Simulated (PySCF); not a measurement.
Run report: CH5Si (charge −1), geometry relaxation

The run: geometry relaxation of CH5Si, charge −1. Method and program: PBE0-D3(BJ)/ma-def2-SVP geometry optimisation, gas phase (PySCF 2.14.0).

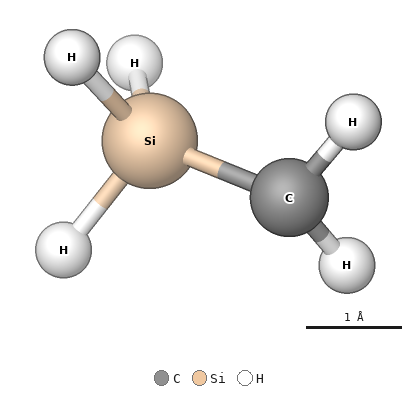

The starting structure (ball-and-stick view, seen at a tilt).

Results in brief:

- outcome: converged
- total energy: −330.270364 hartree
- point group: Cs
- hardware: 1 CPU thread, shared host
- wall time: 5.5 s
- peak memory: 0.47 GiB

Input:
```
{"job": {"xc": "PBE0", "basis": "ma-def2-SVP", "d3": "d3bj", "grid": 1, "kind": "geom"}, "charge": -1, "multiplicity": 1}
C     -0.979642    -0.107886     0.019722
Si     0.811065     0.027978    -0.102978
H     -1.339421    -1.087938     0.375966
H     -1.519866     0.126619    -0.912948
H      1.208595     1.428012    -0.492649
H      1.831658    -0.741979    -0.969629
H      1.451119    -0.202819     1.241407
```

The first line tells a small driver script what to run in PySCF; the rest is the geometry in Å.

Run as:
```bash
OMP_NUM_THREADS=1 python <driver script> task.json out
```

Output:
```
step   0  E = -330.26875403  max force = 0.006462
step   1  E = -330.27008830  max force = 0.002319
step   2  E = -330.27028532  max force = 0.000925
step   3  E = -330.27034824  max force = 0.000617
step   4  E = -330.27036331  max force = 0.000353
step   5  E = -330.27036413  max force = 0.000112
optimisation converged
```

Trajectory as extended XYZ (Å, eV, eV/Å), 6 frames, from step=0 to step=5:
```
7
Properties=species:S:1:pos:R:3:forces:R:3 step=0 energy=-8987.07056
C    -0.9796   -0.1079    0.0197   -0.0135  -0.3323  -0.3046
Si    0.8111    0.0280   -0.1030   -0.1447   0.2252   0.2335
H    -1.3394   -1.0879    0.3760   -0.0329  -0.0898   0.2034
H    -1.5199    0.1266   -0.9130   -0.0752   0.1909  -0.0969
H     1.2086    1.4280   -0.4926    0.1316   0.2532  -0.0900
H     1.8317   -0.7420   -0.9696   -0.0437  -0.1963  -0.1787
H     1.4511   -0.2028    1.2414    0.1783  -0.0509   0.2333
7
Properties=species:S:1:pos:R:3:forces:R:3 step=1 energy=-8987.10686
C    -0.9781   -0.1628   -0.0260    0.1167   0.0019  -0.0158
Si    0.8033    0.0666   -0.0678    0.1052  -0.0986  -0.1085
H    -1.3353   -1.1264    0.3703   -0.0207  -0.0456   0.0879
H    -1.5243    0.1101   -0.9427   -0.0400   0.0802  -0.0445
H     1.2287    1.4769   -0.4743   -0.0424  -0.0726   0.0294
H     1.7807   -0.7562   -0.9821   -0.0646   0.1159   0.1192
H     1.4828   -0.1709    1.2802   -0.0543   0.0187  -0.0677
7
Properties=species:S:1:pos:R:3:forces:R:3 step=2 energy=-8987.11223
C    -0.9698   -0.1634   -0.0231    0.0196  -0.0476  -0.0466
Si    0.8097    0.0542   -0.0828    0.0077   0.0207   0.0185
H    -1.3409   -1.1131    0.3974   -0.0087   0.0119   0.0329
H    -1.5358    0.1304   -0.9231   -0.0128   0.0321   0.0121
H     1.2253    1.4645   -0.4891   -0.0102  -0.0253   0.0084
H     1.7852   -0.7543   -0.9859    0.0180   0.0021  -0.0004
H     1.4863   -0.1801    1.2642   -0.0136   0.0062  -0.0248
7
Properties=species:S:1:pos:R:3:forces:R:3 step=3 energy=-8987.11394
C    -0.9617   -0.1660   -0.0174   -0.0088  -0.0317  -0.0286
Si    0.8144    0.0448   -0.0968    0.0118   0.0098   0.0085
H    -1.3480   -1.0943    0.4336   -0.0107   0.0020   0.0115
H    -1.5534    0.1538   -0.8905   -0.0133   0.0093   0.0040
H     1.2237    1.4521   -0.5090    0.0111   0.0188  -0.0069
H     1.7893   -0.7616   -1.0042   -0.0067  -0.0057  -0.0043
H     1.4981   -0.1893    1.2433    0.0166  -0.0024   0.0158
7
Properties=species:S:1:pos:R:3:forces:R:3 step=4 energy=-8987.11435
C    -0.9575   -0.1708   -0.0121   -0.0119  -0.0112  -0.0084
Si    0.8166    0.0418   -0.1052    0.0075   0.0182   0.0165
H    -1.3494   -1.0866    0.4583   -0.0038   0.0022   0.0006
H    -1.5665    0.1635   -0.8671   -0.0051  -0.0004   0.0033
H     1.2241    1.4492   -0.5235    0.0032   0.0036  -0.0029
H     1.7813   -0.7659   -1.0202    0.0044  -0.0112  -0.0110
H     1.5145   -0.1914    1.2292    0.0057  -0.0011   0.0020
7
Properties=species:S:1:pos:R:3:forces:R:3 step=5 energy=-8987.11437
C    -0.9552   -0.1716   -0.0027   -0.0057   0.0013   0.0021
Si    0.8179    0.0406   -0.1120    0.0030  -0.0020  -0.0015
H    -1.3478   -1.0809    0.4792    0.0014   0.0013  -0.0021
H    -1.5767    0.1689   -0.8461    0.0004  -0.0023   0.0016
H     1.2240    1.4466   -0.5367    0.0006   0.0020  -0.0016
H     1.7713   -0.7712   -1.0372   -0.0020   0.0002   0.0006
H     1.5300   -0.1927    1.2151    0.0023  -0.0004   0.0010
```

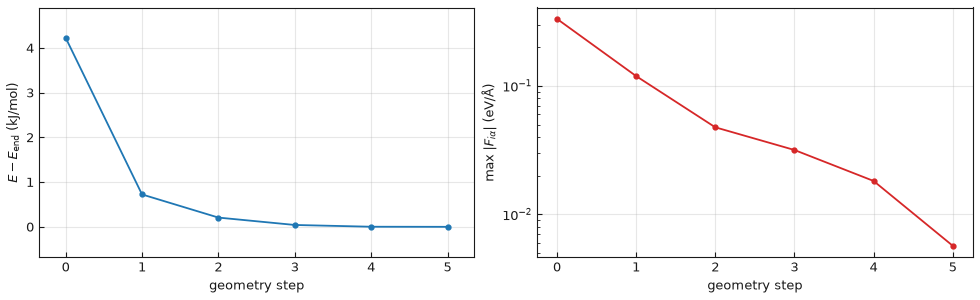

Progress of the relaxation, step by step (steps are counted from 0).

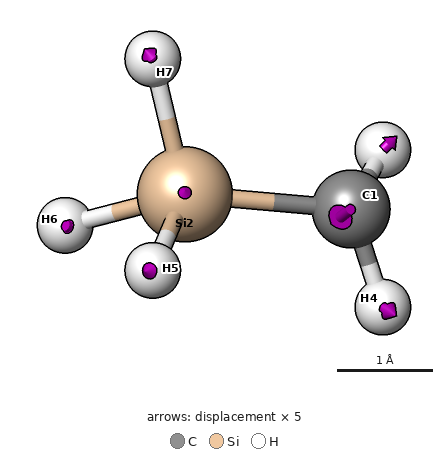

The starting structure with the displacements as pink arrows, magnified 5 times (ball-and-stick view, seen at a tilt). The two geometries are laid on each other by the best rigid fit. The energy falls by 4.23 kJ/mol in 5 geometry steps. Largest force component: 0.33 eV/Å at the start, 0.0057 eV/Å at the end. The largest move after the best rigid fit is that of C1, 0.10 Å. By element the largest moves are C 0.10 Å, H 0.05 Å, Si 0.02 Å. Distances before and after: Si2–H5 1.507 → 1.524 Å, Si2–H6 1.545 → 1.557 Å, C1–Si2 1.800 → 1.789 Å. Among the angles that change: C1–Si2–H6 131.1° → 125.5°, H3–C1–H4 107.6° → 112.9°, Si2–C1–H3 114.4° → 118.5°. (Atoms are counted from 1 in the order of the input.)

Hardware: one thread of Intel Xeon at 2.8 GHz. The machine was shared with other jobs.
